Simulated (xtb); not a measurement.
# C5H10 (2-methyl-2-butene) at GFN0-xTB

What is the energy change on altering one bond length of C5H10 (2-methyl-2-butene) at GFN0-xTB? 

The results are computed with xtb 6.7.1 later snapshot.

10 further runs of the same task are left out: 10 set aside as unsound or not needed.

## Step 1: Starting point

C5H10: 15 atoms, total charge 0, spin state singlet. As SMILES, `CC=C(C)C`. The shape is that of a GFN2-xTB optimisation.

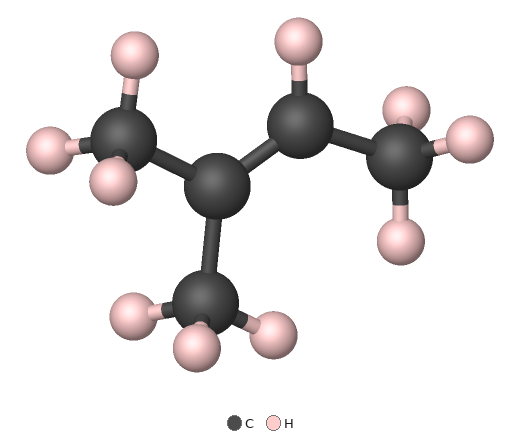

Viewed from a chosen angle; carbon dark grey, hydrogen pink.

## Step 2: Energy and gradient at GFN0-xTB

Input file coord:

```
$coord angs
    -1.6302300     0.1813100     1.3357700  C
    -0.3064900    -0.3691300     0.9130900  C
     0.3780800    -0.1128300    -0.1943300  C
     1.7071700    -0.7645100    -0.4507600  C
    -0.0525700     0.8154700    -1.2909800  C
    -2.3446700    -0.6324000     1.4633400  H
    -1.5302500     0.6842200     2.2978000  H
    -2.0383000     0.8878100     0.6199400  H
     0.1200800    -1.0641600     1.6271100  H
     1.6746200    -1.3372100    -1.3774100  H
     2.4839200    -0.0073700    -0.5594500  H
     1.9846300    -1.4318200     0.3608800  H
     0.6866900     1.6062700    -1.4184200  H
    -0.1171300     0.2700800    -2.2325100  H
    -1.0155400     1.2742700    -1.0940700  H
$end
```

Command:

```sh
$ xtb coord --json --gfn 0 --grad | tee xtb.out
```

The log of the run:

```text
* xtb version 6.7.1
[...]
          :  # basis functions                  40          :
[...]
          :  # electrons                        30          :
[...]
 Zeroth order Hamiltonian       ...        0 min,  0.000 sec ( 21.111%)
[...]
         ::                     SUMMARY                     ::
         :::::::::::::::::::::::::::::::::::::::::::::::::::::
         :: total energy             -16.119423642229 Eh    ::
         :: gradient norm              0.014891724760 Eh/a0 ::
         :: HOMO-LUMO gap              4.902793458857 eV    ::
         ::.................................................::
         :: H0 energy                -16.385079874978 Eh    ::
         :: repulsion energy           0.287333790809 Eh    ::
         :: electrostat energy        -0.017809272771 Eh    ::
         :: -> Gsolv                   0.000000000000 Eh    ::
         ::    -> Gsasa                0.000000000000 Eh    ::
         ::    -> Gshift               0.000000000000 Eh    ::
         :: dispersion energy         -0.003868285289 Eh    ::
         :: short-range corr.          0.000000000000 Eh    ::
         :: add. restraining           0.000000000000 Eh    ::
         :: total charge               0.000000000000 e     ::
         :::::::::::::::::::::::::::::::::::::::::::::::::::::
[...]
        15        2.0000           -0.4266498             -11.6097 (HOMO)
        16                         -0.2464755              -6.7069 (LUMO)
[...]
     #   Z          covCN         q      C6AA      α(0)
     1   6          3.753    -0.304    30.030     7.908
     2   6          2.893    -0.145    33.447     9.452
     3   6          2.936     0.082    27.589     8.587
     4   6          3.761    -0.357    31.464     8.092
     5   6          3.758    -0.337    30.905     8.021
     6   1          0.924     0.103     1.756     2.072
     7   1          0.925     0.103     1.758     2.073
     8   1          0.925     0.107     1.726     2.054
     9   1          0.925     0.097     1.815     2.107
    10   1          0.925     0.111     1.689     2.032
    11   1          0.925     0.111     1.689     2.032
    12   1          0.925     0.108     1.711     2.045
    13   1          0.925     0.106     1.727     2.055
    14   1          0.925     0.106     1.727     2.055
[...]
     #   Z sym  total        # sym  WBO       # sym  WBO       # sym  WBO
 ---------------------------------------------------------------------------
     1   6      3.980 --     2      1.030     8      0.973     7      0.970
                             6      0.970
     2   6      3.979 --     3      1.902     1      1.030     9      0.968
     3   6      3.973 --     2      1.902     5      1.022     4      1.018
     4   6      3.979 --     3      1.018    12      0.979    10      0.971
                            11      0.970
     5   6      3.980 --     3      1.022    15      0.973    14      0.970
                            13      0.970
     6   1      0.987 --     1      0.970
     7   1      0.987 --     1      0.970
     8   1      0.978 --     1      0.973
     9   1      0.981 --     2      0.968
    10   1      0.983 --     4      0.971
[...]
          | TOTAL ENERGY              -16.119423642229 Eh   |
          | GRADIENT NORM               0.014891724760 Eh/α |
          | HOMO-LUMO GAP               4.902793458857 eV   |
           -------------------------------------------------
[...]
```

Standard error:

```text
normal termination of xtb
```

It took 0.019 s on 1 thread of Arm Neoverse V2, shared host.

## Step 3: The distorted shape at the same level

Input file struc.tmol:

```
$coord
     -3.322533479852      0.736677604341      2.119422335074  c
     -0.821027419640     -0.303503243698      1.320672896717  c
      0.472622393495      0.180833562044     -0.772047608216  c
      2.984238488474     -1.050663158852     -1.256630078354  c
     -0.341188162075      1.935066323534     -2.844415762787  c
     -4.672629412330     -0.801011440528      2.360494696793  h
     -3.133598661912      1.687039769677      3.937395558748  h
     -4.093674019528      2.071769111389      0.766699683283  h
      0.226918313045     -2.010970952782      3.074792274640  h
      2.922727903117     -2.132909310425     -3.007744791738  h
      4.452083255777      0.380124079147     -1.462024410839  h
      3.508561899013     -2.311696299076      0.277147233438  h
      1.055810772816      3.429461742888     -3.085242460109  h
     -0.463188880681      0.904428592424     -4.623649600906  h
     -2.160937728306      2.802072669512     -2.472309791587  h
$end
```

Command:

```sh
$ xtb struc.tmol --gfn 0 --grad --json --parallel 1 | tee struc.out
```

The log of the run (excerpt; [...] marks lines left out):

```text
* xtb version 6.7.1
[...]
          :  # basis functions                  40          :
[...]
          :  # electrons                        30          :
[...]
 Zeroth order Hamiltonian       ...        0 min,  0.000 sec ( 16.351%)
[...]
         ::                     SUMMARY                     ::
         :::::::::::::::::::::::::::::::::::::::::::::::::::::
         :: total energy             -16.089002948716 Eh    ::
         :: gradient norm              0.081474461688 Eh/a0 ::
         :: HOMO-LUMO gap              4.889295431364 eV    ::
         ::.................................................::
         :: H0 energy                -16.336423552824 Eh    ::
         :: repulsion energy           0.268904784060 Eh    ::
         :: electrostat energy        -0.017541856508 Eh    ::
         :: -> Gsolv                   0.000000000000 Eh    ::
         ::    -> Gsasa                0.000000000000 Eh    ::
         ::    -> Gshift               0.000000000000 Eh    ::
         :: dispersion energy         -0.003942323444 Eh    ::
         :: short-range corr.          0.000000000000 Eh    ::
         :: add. restraining           0.000000000000 Eh    ::
         :: total charge               0.000000000000 e     ::
         :::::::::::::::::::::::::::::::::::::::::::::::::::::
[...]
        15        2.0000           -0.4254737             -11.5777 (HOMO)
        16                         -0.2457954              -6.6884 (LUMO)
[...]
          | TOTAL ENERGY              -16.089002948716 Eh   |
          | GRADIENT NORM               0.081474461688 Eh/α |
          | HOMO-LUMO GAP               4.889295431364 eV   |
           -------------------------------------------------
[...]
```

Standard error:

```text
normal termination of xtb
```

Wall time 0.017 s (1 thread of Arm Neoverse V2, shared host).

## Step 4: Summary of results

Level: GFN0-xTB.

```
                                                         quantity          value
                                        first shape: total energy   -16.11942 Eh
                                       first shape: dipole moment         0.45 D
                                         first shape: HOMO energy      -11.61 eV
                                         first shape: LUMO energy       -6.71 eV
                                       first shape: HOMO–LUMO gap        4.90 eV
                                   first shape: dispersion energy  -10.16 kJ/mol
                            first shape: largest force on an atom     0.503 eV/Å
                      first shape: mean polarisability (D4 model)     62.6 bohr³
                                    distorted shape: total energy   -16.08900 Eh
                                   distorted shape: dipole moment         1.36 D
                                     distorted shape: HOMO energy      -11.58 eV
                                     distorted shape: LUMO energy       -6.69 eV
                                   distorted shape: HOMO–LUMO gap        4.89 eV
                               distorted shape: dispersion energy  -10.35 kJ/mol
                        distorted shape: largest force on an atom     3.355 eV/Å
                  distorted shape: mean polarisability (D4 model)     63.4 bohr³
energy change with the C2–H9 bond stretched from 1.084 to 1.409 Å       0.828 eV
```

**Reading.** With the C2–H9 bond stretched from 1.084 to 1.409 Å the energy rises by 0.83 eV (19.1 kcal/mol). The first shape isn't relaxed at this level, so the change isn't measured from a minimum. The largest force (first shape) is 0.50 eV/Å: the shape isn't a stationary point for this species at this level.
